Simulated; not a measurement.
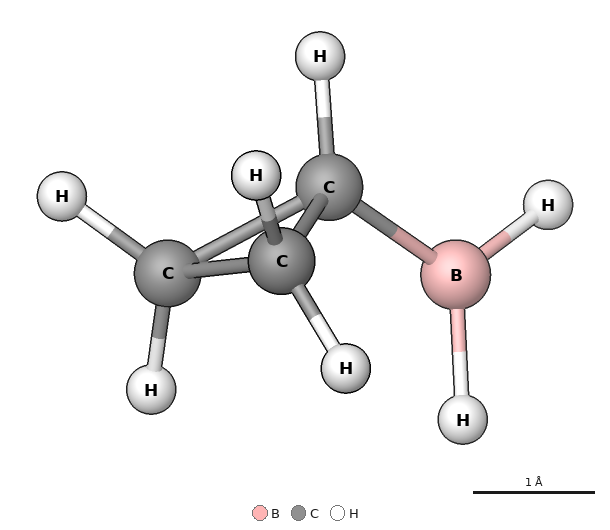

The structure as it stands in the input.

Input file:

```yaml
crystal:
  periodic: [false, false, false]
  atoms:
    - {symbol: B, position_ang: [-1.072231, 1.130882, -0.364221]}
    - {symbol: C, position_ang: [0.220553, 0.552815, 0.183049]}
    - {symbol: C, position_ang: [0.163785, -0.858755, 0.779919]}
    - {symbol: C, position_ang: [0.810823, -0.671645, -0.523731]}
    - {symbol: H, position_ang: [-1.866260, 0.386484, -0.871963]}
    - {symbol: H, position_ang: [-1.327779, 2.299411, -0.304871]}
    - {symbol: H, position_ang: [0.960156, 1.198471, 0.644114]}
    - {symbol: H, position_ang: [-0.803827, -1.342570, 0.815462]}
    - {symbol: H, position_ang: [0.786902, -1.023038, 1.649865]}
    - {symbol: H, position_ang: [1.891700, -0.705630, -0.575371]}
    - {symbol: H, position_ang: [0.301577, -1.023425, -1.411754]}
basis:
  gaussian: {orbitals: "6-31G*"}
hamiltonian: {xc: {name: BLYP}, dispersion: d4}
md: {timestep: 0.5 fs, n_steps: 30, ensemble: nve, temperature: 1000, initial_velocities: maxwell_boltzmann, seed: 650}
```

Command:

```sh
dft run in.yaml --threads 2 --pin off --events-out ev --progress --plain --max-ram 4352MiB
```

Result (its end):

```
mean field -3896.93875606 eV, -143.2098578453 hartree, gradient 1.6e-5 eV, S^2 0.000000; 1 other end points of the search recorded, 0 dependent functions left out
the calculation of the forces begins
reference -3896.93902596 eV, -143.2098677637 hartree; 15, 15 occupied and 59, 59 virtual orbitals, 950 factors
md step    30: t =    15.00 fs  T =   477.6 K  F+E_penalty+E_count = -3897.33128342 eV  E_kin = 0.555569 eV  conserved = -3896.77571426 eV  (48 SCF iters, 3 dispersion substeps)
Total energy: -3897.33155331 eV, -143.2242928781 hartree
Atom 0 at    -1.108382     1.130564    -0.335285 Å, force     2.226040     1.503564     0.372694 eV/Å
Atom 1 at     0.231583     0.594052     0.211117 Å, force     0.948627    -0.427617    -0.160436 eV/Å
Atom 2 at     0.121484    -0.859391     0.795389 Å, force     2.394128     1.161006    -1.256254 eV/Å
Atom 3 at     0.872307    -0.709126    -0.576348 Å, force    -1.478261     0.507458     1.931668 eV/Å
Atom 4 at    -1.867100     0.316567    -0.487785 Å, force    -1.818303    -1.381476    -0.586091 eV/Å
Atom 5 at    -1.325415     2.284470    -0.584394 Å, force    -0.077331     0.039445     0.039577 eV/Å
Atom 6 at     1.131458     1.200241     0.562840 Å, force    -1.254787    -0.482473    -0.226106 eV/Å
Atom 7 at    -0.845671    -1.206676     0.513709 Å, force    -0.912235    -0.878712     0.866145 eV/Å
Atom 8 at     0.627142    -1.100311     1.764869 Å, force    -0.503490    -0.025861    -0.829095 eV/Å
Atom 9 at     1.958616    -0.575646    -0.624424 Å, force    -0.198302    -0.434016    -0.187854 eV/Å
Atom 10 at     0.291127    -1.162711    -1.401472 Å, force     0.673913     0.418681     0.035751 eV/Å
Dipole moment:     0.206378    -0.172852     0.058280 e Å
```

The run converged.

Timing: the run behind this (11 atoms in its input) took 39 s (wall time) on 2 threads of Arm Neoverse V1. The host was shared, and the program was a development build.
